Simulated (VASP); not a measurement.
# Nb(110), layer by layer

A slab of 7 layers with Nb(110) faces, relaxed. Computed with PBEsol in VASP (a plane-wave cutoff of 320 eV and 13 × 13 × 1 k-points). The map gives each layer's density of states an atom. Energies come in steps of 0.2 eV.

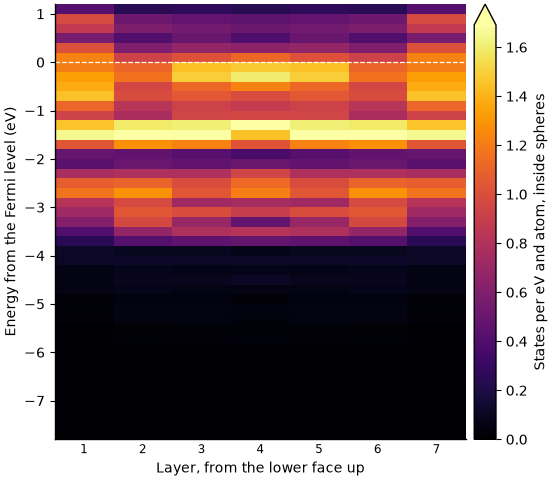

On average between 0 and 1 eV the outermost layers have 0.93 states per eV and atom, the middle layer 0.62.

Cost of the run (VASP, SCF, PBEsol, Nb, 7 atoms, k-mesh 13×13×1, cutoff 320 eV): 2.3 min of wall time on 4 MPI ranks of AMD EPYC 7R43 (Zen 3), shared host.
